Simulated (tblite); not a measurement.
Geometry relaxation, with input and output: C3H13PSi3 (part 1 of 3)

C3H13PSi3, computed with GFN2-xTB geometry optimisation, gas phase (tblite 0.8.0).

It belongs to a series of runs on one base structure; here: H on Si replaced by isopropenyl.

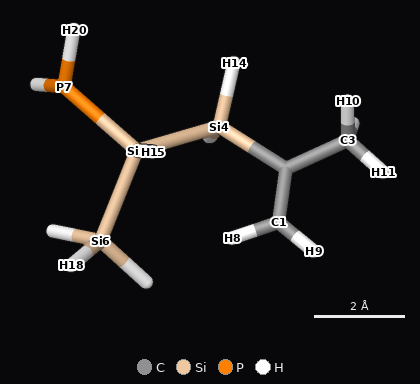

Fig. 1: The structure as given in the input (stick view, seen on its broad side; atoms are numbered from 1 in the order of the input). Bond lengths as drawn: C–C 1.33 to 1.52 Å, C–H 1.08 to 1.11 Å, C–Si 1.86 Å, H–P 1.42 to 1.45 Å, H–Si 1.44 to 1.48 Å, P–Si 2.17 Å and Si–Si 2.23 Å.

**Input**
```
{"job": {"kind": "relax", "xc": "GFN2-xTB", "basis": "xTB"}, "charge": 0, "multiplicity": 1}
C      1.622200    -1.438800     0.297000
C      1.868900    -0.205300    -0.120500
C      3.273700     0.362500    -0.120800
Si     0.454700     0.855300    -0.703000
Si    -1.459200     0.312000     0.304100
Si    -2.330700    -1.603100    -0.433500
P     -3.005400     1.830200     0.122000
H      0.564900    -1.741500     0.266300
H      2.352200    -2.143500     0.658300
H      3.276900     1.173600     0.636600
H      4.014600    -0.401400     0.130300
H      3.453200     0.824900    -1.113600
H      0.294900     0.764100    -2.127800
H      0.829000     2.230200    -0.319000
H     -1.178100     0.138500     1.740000
H     -3.330800    -1.248900    -1.447100
H     -1.333000    -2.523600    -0.991200
H     -3.071200    -2.227400     0.684600
H     -3.543100     2.022700    -1.177000
H     -2.758900     3.029900     0.891700
```

The first line tells a small driver script what to run in tblite; the rest is the geometry in Å.

Launched with:
```bash
OMP_NUM_THREADS=1 python <driver script> task.json out
```

**What the program printed**
```
step      E/eV     max force
  0    -561.75462    2.144
  1    -561.99081    1.921
  2    -562.35453    1.932
  3    -562.60559    1.479
  4    -562.79531    1.065
  5    -562.87350    0.685
  6    -562.93172    0.456
  7    -562.94778    0.378
  8    -562.97401    0.334
  9    -562.99355    0.326
 10    -563.00690    0.319
 11    -563.02366    0.271
 12    -563.03574    0.232
 13    -563.04332    0.190
 14    -563.04791    0.154
 15    -563.05157    0.169
 16    -563.05467    0.138
 17    -563.05733    0.110
 18    -563.05954    0.121
 19    -563.06134    0.132
 20    -563.06284    0.100
 21    -563.06414    0.082
 22    -563.06529    0.071
 23    -563.06649    0.116
 24    -563.06784    0.135
 25    -563.06934    0.125
 26    -563.07093    0.111
 27    -563.07268    0.120
 28    -563.07468    0.138
 29    -563.07708    0.159
 30    -563.07960    0.163
 31    -563.08158    0.108
 32    -563.08290    0.075
 33    -563.08394    0.079
 34    -563.08502    0.116
 35    -563.08637    0.128
 36    -563.08786    0.098
 37    -563.08905    0.076
 38    -563.08982    0.061
 39    -563.09042    0.059
 40    -563.09105    0.069
 41    -563.09170    0.055
 42    -563.09224    0.053
 43    -563.09265    0.055
 44    -563.09303    0.051
 45    -563.09346    0.047
 46    -563.09389    0.044
 47    -563.09419    0.036
 48    -563.09437    0.030
 49    -563.09453    0.036
 50    -563.09475    0.041
 51    -563.09504    0.049
 52    -563.09539    0.050
 53    -563.09573    0.057
 54    -563.09603    0.042
 55    -563.09628    0.038
 56    -563.09648    0.033
 57    -563.09665    0.047
 58    -563.09683    0.050
 59    -563.09702    0.035
 60    -563.09722    0.035
 61    -563.09740    0.032
 62    -563.09756    0.041
 63    -563.09772    0.039
 64    -563.09790    0.030
 65    -563.09809    0.033
 66    -563.09828    0.032
 67    -563.09847    0.034
 68    -563.09865    0.029
 69    -563.09881    0.034
 70    -563.09894    0.033
 71    -563.09905    0.023
 72    -563.09915    0.028
 73    -563.09927    0.028
 74    -563.09939    0.028
 75    -563.09949    0.023
 76    -563.09958    0.018
 77    -563.09965    0.019
 78    -563.09973    0.024
 79    -563.09984    0.031
 80    -563.09998    0.030
 81    -563.10012    0.026
 82    -563.10020    0.019
 83    -563.10025    0.016
 84    -563.10030    0.017
 85    -563.10036    0.021
 86    -563.10043    0.017
 87    -563.10048    0.019
 88    -563.10052    0.019
 89    -563.10058    0.025
 90    -563.10067    0.036
 91    -563.10078    0.034
 92    -563.10086    0.020
 93    -563.10091    0.015
 94    -563.10097    0.021
 95    -563.10105    0.028
 96    -563.10118    0.028
 97    -563.10131    0.029
 98    -563.10143    0.028
 99    -563.10153    0.023
100    -563.10162    0.024
101    -563.10171    0.025
102    -563.10178    0.021
103    -563.10186    0.022
104    -563.10198    0.033
105    -563.10218    0.052
106    -563.10245    0.058
107    -563.10274    0.042
108    -563.10298    0.042
109    -563.10319    0.037
110    -563.10342    0.045
111    -563.10364    0.041
112    -563.10385    0.030
113    -563.10404    0.038
114    -563.10427    0.047
115    -563.10460    0.070
116    -563.10487    0.070
117    -563.10526    0.049
118    -563.10553    0.046
119    -563.10599    0.060
120    -563.10634    0.073
121    -563.10708    0.067
122    -563.10756    0.054
123    -563.10790    0.042
124    -563.10818    0.051
125    -563.10854    0.061
126    -563.10908    0.069
127    -563.10968    0.064
128    -563.11016    0.050
129    -563.11055    0.051
130    -563.11076    0.066
131    -563.11103    0.037
132    -563.11130    0.039
133    -563.11161    0.036
134    -563.11188    0.035
135    -563.11210    0.038
136    -563.11225    0.040
137    -563.11241    0.036
138    -563.11259    0.029
139    -563.11275    0.032
140    -563.11286    0.036
141    -563.11294    0.030
142    -563.11300    0.019
143    -563.11305    0.017
144    -563.11310    0.020
145    -563.11313    0.019
146    -563.11315    0.013
147    -563.11319    0.010
148    -563.11323    0.011
149    -563.11327    0.014
150    -563.11331    0.015
151    -563.11335    0.012
152    -563.11339    0.012
153    -563.11343    0.013
154    -563.11348    0.012
155    -563.11352    0.012
156    -563.11356    0.015
157    -563.11362    0.021
158    -563.11368    0.024
159    -563.11375    0.020
160    -563.11381    0.017
161    -563.11386    0.018
162    -563.11391    0.019
163    -563.11395    0.025
164    -563.11399    0.025
165    -563.11402    0.018
166    -563.11406    0.011
167    -563.11409    0.010
168    -563.11411    0.011
169    -563.11413    0.010
```

**Trajectory as extended XYZ (Å, eV, eV/Å), 24 of the 170 frames kept, from step=0 to step=169**
```
20
Properties=species:S:1:pos:R:3:forces:R:3 step=0 energy=-561.75462
C     1.6222   -1.4388    0.2970   -0.9550   0.0260  -0.1370
C     1.8689   -0.2053   -0.1205    1.1670  -0.3640   0.1150
C     3.2737    0.3625   -0.1208   -0.7330   0.5070  -0.0700
Si    0.4547    0.8553   -0.7030    0.8920   1.0750   0.0660
Si   -1.4592    0.3120    0.3041    0.3450   0.3920   0.7550
Si   -2.3307   -1.6031   -0.4335   -1.0800  -0.9650  -0.1710
P    -3.0054    1.8302    0.1220   -1.7920   0.2980   1.1390
H     0.5649   -1.7415    0.2663    0.7560  -0.3340   0.2460
H     2.3522   -2.1435    0.6583    0.0010   0.0390  -0.0310
H     3.2769    1.1736    0.6366    0.2780  -0.4370  -0.4500
H     4.0146   -0.4014    0.1303   -0.1170   0.3140  -0.1600
H     3.4532    0.8249   -1.1136    0.1690  -0.3550   0.6700
H     0.2949    0.7641   -2.1278    0.1300   0.0590  -0.7240
H     0.8290    2.2302   -0.3190    0.0870   0.0510  -0.2440
H    -1.1781    0.1385    1.7400   -0.2310   0.2750   0.1140
H    -3.3308   -1.2489   -1.4471    0.0420  -0.2610  -0.0880
H    -1.3330   -2.5236   -0.9912   -0.1930  -0.0030   0.0150
H    -3.0712   -2.2274    0.6846    0.1740  -0.1390  -0.3220
H    -3.5431    2.0227   -1.1770    0.9920   0.5460   0.8000
H    -2.7589    3.0299    0.8917    0.0680  -0.7240  -1.5220
20
Properties=species:S:1:pos:R:3:forces:R:3 step=7 energy=-562.94778
C     1.6095   -1.4429    0.2928   -0.1280  -0.2250   0.0720
C     1.8749   -0.2161   -0.1279    0.2360   0.2950  -0.0110
C     3.2666    0.3635   -0.1165   -0.1190   0.0100  -0.0230
Si    0.4980    0.9441   -0.7312   -0.0680   0.1690   0.2800
Si   -1.4874    0.3610    0.3337   -0.1390   0.1720   0.1710
Si   -2.3995   -1.6206   -0.4354   -0.2400  -0.1360   0.0090
P    -3.2984    1.7480    0.3174    0.1300   0.0750   0.0970
H     0.5941   -1.8215    0.3005    0.1860   0.0140   0.0100
H     2.3600   -2.1372    0.6540   -0.0020   0.1790  -0.0830
H     3.3150    1.1682    0.6254    0.0130  -0.1620  -0.1230
H     4.0303   -0.3802    0.1206   -0.1510   0.0570  -0.0100
H     3.4912    0.8073   -1.0901    0.0000  -0.0850   0.1290
H     0.3514    0.7974   -2.1862    0.1290   0.1180  -0.0400
H     0.8936    2.3244   -0.3704    0.0850  -0.1050  -0.2300
H    -1.2236    0.2015    1.7942   -0.1090   0.1430  -0.1780
H    -3.3658   -1.3103   -1.5027    0.0590  -0.1880   0.0960
H    -1.3860   -2.5354   -0.9908   -0.1740   0.0730   0.0470
H    -3.0872   -2.3122    0.6692    0.0420  -0.0460  -0.2510
H    -3.3319    2.1124   -1.0161    0.1320  -0.2110  -0.0360
H    -2.7099    2.9590    0.6368    0.1170  -0.1460   0.0740
20
Properties=species:S:1:pos:R:3:forces:R:3 step=15 energy=-563.05157
C     1.6119   -1.4238    0.2927   -0.0120  -0.0440   0.0080
C     1.8574   -0.1860   -0.1109    0.0310   0.0900   0.0100
C     3.2522    0.3646   -0.1161   -0.0170  -0.0080   0.0080
Si    0.4792    0.9777   -0.6926   -0.0210   0.0570   0.0360
Si   -1.5312    0.3732    0.3419   -0.0120  -0.0010   0.1100
Si   -2.4497   -1.6209   -0.4283   -0.0840  -0.1380  -0.0500
P    -3.3055    1.7706    0.3491    0.1550  -0.0340  -0.0300
H     0.6148   -1.8349    0.3108    0.0340   0.0070   0.0310
H     2.4006   -2.0851    0.6215   -0.0020  -0.0150  -0.0190
H     3.3293    1.1633    0.6216    0.0250   0.0020  -0.0350
H     3.9861   -0.4029    0.1237   -0.0120   0.0040   0.0110
H     3.4943    0.7886   -1.0902   -0.0350  -0.0100   0.0320
H     0.4134    0.8618   -2.1555   -0.0270  -0.0100  -0.1120
H     0.9553    2.3499   -0.4614    0.0120   0.0660   0.0410
H    -1.2735    0.2717    1.7986   -0.0170   0.0000  -0.0130
H    -3.4053   -1.3917   -1.5165   -0.0260  -0.0230   0.0420
H    -1.4334   -2.5219   -0.9831    0.0160   0.0370   0.0080
H    -3.1245   -2.3898    0.6196   -0.0360  -0.0010  -0.0320
H    -3.2555    2.0170   -1.0098    0.0060   0.0640   0.0370
H    -2.6209    2.9293    0.6625    0.0220  -0.0430  -0.0820
20
Properties=species:S:1:pos:R:3:forces:R:3 step=22 energy=-563.06529
C     1.6140   -1.4122    0.2926   -0.0380  -0.0280   0.0210
C     1.8475   -0.1673   -0.0974    0.0580  -0.0160  -0.0100
C     3.2458    0.3669   -0.1122    0.0400   0.0440  -0.0060
Si    0.4750    0.9987   -0.6906   -0.0130   0.0070   0.0610
Si   -1.5241    0.3405    0.3521    0.0100   0.0630   0.0230
Si   -2.4740   -1.6448   -0.4313   -0.0190  -0.0120   0.0160
P    -3.2670    1.7660    0.3445   -0.0070   0.0190   0.0050
H     0.6237   -1.8327    0.3261   -0.0660   0.0040   0.0020
H     2.4076   -2.0765    0.6023    0.0280   0.0140  -0.0030
H     3.3446    1.1709    0.6145   -0.0080   0.0400   0.0240
H     3.9726   -0.4063    0.1292   -0.0020  -0.0060  -0.0060
H     3.4827    0.7819   -1.0892    0.0080   0.0020  -0.0420
H     0.4106    0.8762   -2.1595   -0.0180   0.0090  -0.0010
H     0.9630    2.3736   -0.4599   -0.0520  -0.0330   0.0210
H    -1.2875    0.2786    1.8156    0.0070  -0.0500  -0.0450
H    -3.4383   -1.4174   -1.5108   -0.0030  -0.0010   0.0130
H    -1.4293   -2.5115   -0.9833   -0.0030  -0.0240  -0.0110
H    -3.1594   -2.4185    0.6049   -0.0090  -0.0210  -0.0060
H    -3.2379    2.0242   -1.0090    0.0250   0.0070  -0.0300
H    -2.5746    2.9203    0.6391    0.0640  -0.0180  -0.0260
20
Properties=species:S:1:pos:R:3:forces:R:3 step=29 energy=-563.07708
C     1.6081   -1.3987    0.2998    0.0420   0.0310  -0.0180
C     1.8520   -0.1537   -0.0863   -0.0130  -0.0090   0.0020
C     3.2493    0.3826   -0.1158    0.0210  -0.0060  -0.0150
Si    0.4692    0.9982   -0.6637   -0.1120   0.1120  -0.0080
Si   -1.5328    0.3226    0.3546    0.0120  -0.1410  -0.0320
Si   -2.4964   -1.6689   -0.4206   -0.0180   0.0540   0.0260
P    -3.2282    1.7935    0.3253   -0.0340   0.0400   0.0600
H     0.6114   -1.8078    0.3449    0.0380   0.0050  -0.0020
H     2.4097   -2.0633    0.5840   -0.0090  -0.0670   0.0520
H     3.3551    1.1980    0.6001   -0.0210  -0.0180  -0.0320
H     3.9724   -0.3923    0.1298    0.0340   0.0050   0.0130
H     3.4808    0.7785   -1.1030   -0.0040   0.0140  -0.0010
H     0.3844    0.9006   -2.1333    0.0170  -0.0050  -0.0090
H     0.9171    2.3842   -0.4209   -0.0200  -0.0310   0.0300
H    -1.2902    0.2268    1.8124   -0.0260  -0.0070   0.0120
H    -3.4720   -1.4415   -1.4870   -0.0110   0.0250  -0.0500
H    -1.4450   -2.5170   -0.9872   -0.0030  -0.0440  -0.0060
H    -3.1997   -2.4682    0.5851    0.0490   0.0020   0.0310
H    -3.1942    2.0368   -1.0290    0.0240  -0.0290  -0.0780
H    -2.4561    2.9002    0.5883    0.0360   0.0700   0.0250
20
Properties=species:S:1:pos:R:3:forces:R:3 step=37 energy=-563.08905
C     1.6141   -1.3831    0.3066    0.0110  -0.0090  -0.0060
C     1.8546   -0.1394   -0.0876   -0.0160  -0.0360   0.0290
C     3.2516    0.4013   -0.1322   -0.0220  -0.0290   0.0150
Si    0.4426    1.0001   -0.6357    0.0310   0.0130  -0.0330
Si   -1.5526    0.2765    0.3585   -0.0050  -0.0070  -0.0280
Si   -2.5336   -1.6980   -0.4270    0.0290   0.0630   0.0320
P    -3.1718    1.8413    0.3139    0.0230   0.0150   0.0110
H     0.6156   -1.7871    0.3600   -0.0040   0.0160  -0.0060
H     2.4013   -2.0647    0.5939    0.0450   0.0290   0.0080
H     3.3537    1.2248    0.5748   -0.0190   0.0120  -0.0650
H     3.9789   -0.3652    0.1302    0.0050   0.0010  -0.0250
H     3.4804    0.7808   -1.1277   -0.0180   0.0070   0.0530
H     0.3704    0.9282   -2.1089    0.0090   0.0180   0.0100
H     0.8540    2.3894   -0.3529   -0.0120  -0.0320   0.0170
H    -1.3174    0.1664    1.8141   -0.0250  -0.0060   0.0470
H    -3.5050   -1.4466   -1.4925   -0.0200  -0.0200  -0.0070
H    -1.4817   -2.5465   -0.9907    0.0060  -0.0360  -0.0400
H    -3.2007   -2.5080    0.5943   -0.0130   0.0240   0.0010
H    -3.1285    2.0278   -1.0532    0.0140  -0.0020   0.0050
H    -2.3312    2.9128    0.5396   -0.0180  -0.0200  -0.0180
20
Properties=species:S:1:pos:R:3:forces:R:3 step=44 energy=-563.09303
C     1.6186   -1.3850    0.3123    0.0140   0.0160   0.0070
C     1.8526   -0.1413   -0.0843    0.0050  -0.0100  -0.0050
C     3.2460    0.4043   -0.1373   -0.0050   0.0160  -0.0130
Si    0.4389    0.9945   -0.6295    0.0270   0.0060  -0.0140
Si   -1.5496    0.2642    0.3645   -0.0420  -0.0010  -0.0210
Si   -2.5390   -1.7001   -0.4329    0.0130   0.0210   0.0150
P    -3.1431    1.8545    0.3116   -0.0010   0.0150  -0.0120
H     0.6188   -1.7865    0.3647    0.0350  -0.0340   0.0160
H     2.4158   -2.0535    0.6038   -0.0140  -0.0110   0.0010
H     3.3434    1.2422    0.5520    0.0040  -0.0160   0.0170
H     3.9814   -0.3553    0.1238   -0.0130   0.0330   0.0040
H     3.4679    0.7821   -1.1337   -0.0130  -0.0200  -0.0250
H     0.3748    0.9492   -2.1040    0.0040   0.0110   0.0160
H     0.8291    2.3810   -0.3163    0.0120   0.0050   0.0110
H    -1.3470    0.1446    1.8251    0.0070  -0.0080   0.0250
H    -3.5197   -1.4583   -1.4925   -0.0140   0.0010   0.0030
H    -1.5052   -2.5662   -1.0065    0.0130  -0.0060  -0.0230
H    -3.2007   -2.5015    0.5982   -0.0190   0.0150   0.0070
H    -3.0978    2.0212   -1.0577   -0.0040  -0.0020  -0.0050
H    -2.2903    2.9205    0.5163   -0.0060  -0.0300  -0.0020
20
Properties=species:S:1:pos:R:3:forces:R:3 step=51 energy=-563.09504
C     1.6277   -1.3881    0.3197    0.0090  -0.0020   0.0050
C     1.8508   -0.1444   -0.0829    0.0080  -0.0030   0.0090
C     3.2398    0.4109   -0.1457    0.0140  -0.0060   0.0020
Si    0.4371    0.9956   -0.6203    0.0080  -0.0480   0.0040
Si   -1.5541    0.2595    0.3667   -0.0240  -0.0080  -0.0070
Si   -2.5429   -1.7012   -0.4356   -0.0110  -0.0220  -0.0200
P    -3.1344    1.8638    0.3032   -0.0030  -0.0340  -0.0160
H     0.6335   -1.8020    0.3781    0.0060  -0.0040   0.0090
H     2.4290   -2.0522    0.6109    0.0040   0.0120  -0.0090
H     3.3380    1.2514    0.5397   -0.0180   0.0210  -0.0090
H     3.9825   -0.3383    0.1207    0.0050  -0.0210  -0.0040
H     3.4548    0.7776   -1.1477   -0.0100   0.0070  -0.0090
H     0.3797    0.9700   -2.0951   -0.0020   0.0060   0.0100
H     0.8234    2.3773   -0.2887    0.0220   0.0290   0.0170
H    -1.3619    0.1288    1.8300    0.0060   0.0070  -0.0100
H    -3.5353   -1.4647   -1.4873    0.0060   0.0120   0.0080
H    -1.5176   -2.5734   -1.0235   -0.0270   0.0300   0.0230
H    -3.2113   -2.4905    0.6021    0.0120   0.0040  -0.0070
H    -3.0820    2.0184   -1.0674   -0.0100   0.0010  -0.0050
H    -2.2616    2.9121    0.5005    0.0050   0.0200   0.0070
20
Properties=species:S:1:pos:R:3:forces:R:3 step=59 energy=-563.09702
C     1.6444   -1.3961    0.3321    0.0110  -0.0070  -0.0030
C     1.8547   -0.1522   -0.0760   -0.0160  -0.0010   0.0020
C     3.2373    0.4152   -0.1557   -0.0090  -0.0020  -0.0060
Si    0.4394    0.9902   -0.6002   -0.0140  -0.0260  -0.0110
Si   -1.5619    0.2494    0.3601    0.0090   0.0330   0.0090
Si   -2.5610   -1.7003   -0.4416    0.0010  -0.0200  -0.0130
P    -3.1309    1.8631    0.2870   -0.0040  -0.0160  -0.0120
H     0.6556   -1.8212    0.4018    0.0020   0.0160   0.0050
H     2.4563   -2.0506    0.6147    0.0050  -0.0040   0.0000
H     3.3242    1.2680    0.5160    0.0270  -0.0060   0.0030
H     3.9891   -0.3247    0.1124    0.0080   0.0180   0.0010
H     3.4358    0.7735   -1.1642    0.0130  -0.0050  -0.0090
H     0.3850    0.9944   -2.0751    0.0050  -0.0050   0.0020
H     0.8323    2.3668   -0.2491    0.0060   0.0140   0.0220
H    -1.3721    0.1209    1.8233   -0.0060   0.0050   0.0020
H    -3.5571   -1.4562   -1.4870   -0.0030  -0.0010   0.0060
H    -1.5361   -2.5692   -1.0311   -0.0180   0.0030   0.0050
H    -3.2172   -2.4818    0.6082   -0.0080  -0.0140  -0.0110
H    -3.0742    2.0185   -1.0835   -0.0060  -0.0080  -0.0030
H    -2.2487    2.9031    0.4856   -0.0030   0.0250   0.0110
20
Properties=species:S:1:pos:R:3:forces:R:3 step=66 energy=-563.09828
C     1.6600   -1.4016    0.3396   -0.0030   0.0150   0.0060
C     1.8606   -0.1571   -0.0709    0.0080   0.0170  -0.0080
C     3.2393    0.4183   -0.1657    0.0140  -0.0050  -0.0010
Si    0.4425    0.9850   -0.5888   -0.0090  -0.0040   0.0110
Si   -1.5671    0.2490    0.3577    0.0220   0.0080   0.0200
Si   -2.5749   -1.6975   -0.4433    0.0000  -0.0260  -0.0090
P    -3.1337    1.8621    0.2741   -0.0090   0.0230  -0.0100
H     0.6713   -1.8250    0.4230    0.0150  -0.0060  -0.0030
H     2.4778   -2.0525    0.6144   -0.0150  -0.0010   0.0010
H     3.3304    1.2766    0.4984   -0.0050   0.0090  -0.0120
H     3.9992   -0.3109    0.1058    0.0140  -0.0280  -0.0050
H     3.4296    0.7661   -1.1796    0.0070   0.0040   0.0000
H     0.3927    1.0051   -2.0645    0.0110   0.0040   0.0190
H     0.8398    2.3546   -0.2085   -0.0110  -0.0050  -0.0080
H    -1.3833    0.1237    1.8226   -0.0100   0.0030  -0.0060
H    -3.5754   -1.4498   -1.4839    0.0010   0.0040   0.0060
H    -1.5562   -2.5702   -1.0357    0.0030   0.0030  -0.0110
H    -3.2273   -2.4895    0.6007   -0.0150  -0.0010   0.0050
H    -3.0721    2.0150   -1.0971    0.0020  -0.0010   0.0120
H    -2.2583    2.9092    0.4795   -0.0180  -0.0130  -0.0070
20
Properties=species:S:1:pos:R:3:forces:R:3 step=73 energy=-563.09927
C     1.6743   -1.4003    0.3485   -0.0030  -0.0120  -0.0010
C     1.8700   -0.1569   -0.0673    0.0050  -0.0030   0.0000
C     3.2476    0.4192   -0.1772    0.0000   0.0030  -0.0030
Si    0.4432    0.9800   -0.5707    0.0080   0.0200   0.0120
Si   -1.5740    0.2461    0.3602    0.0030  -0.0260   0.0110
Si   -2.5866   -1.7022   -0.4442   -0.0020   0.0110   0.0010
P    -3.1381    1.8625    0.2607   -0.0060   0.0130  -0.0030
H     0.6885   -1.8279    0.4403   -0.0140   0.0110  -0.0010
H     2.4926   -2.0526    0.6163    0.0170   0.0020   0.0050
H     3.3387    1.2862    0.4754    0.0130  -0.0050   0.0060
H     4.0108   -0.3071    0.0956   -0.0040  -0.0020  -0.0020
H     3.4313    0.7594   -1.1949    0.0000  -0.0120  -0.0090
H     0.4051    1.0186   -2.0450   -0.0020   0.0010  -0.0060
H     0.8369    2.3459   -0.1747   -0.0120   0.0060  -0.0030
H    -1.4007    0.1257    1.8266   -0.0100   0.0000  -0.0060
H    -3.5923   -1.4427   -1.4775    0.0100   0.0030   0.0020
H    -1.5721   -2.5722   -1.0489   -0.0060   0.0060   0.0030
H    -3.2456   -2.4969    0.5951    0.0100   0.0070  -0.0030
H    -3.0667    2.0120   -1.1100    0.0030  -0.0010   0.0030
H    -2.2682    2.9138    0.4694   -0.0110  -0.0230  -0.0060
```

Time and hardware: the GFN2-xTB geometry optimisation behind this (20 atoms in its input) took 1.9 s of wall time on one thread of Arm Neoverse V1, with a peak memory of 0.18 GiB. The host was shared with other jobs.
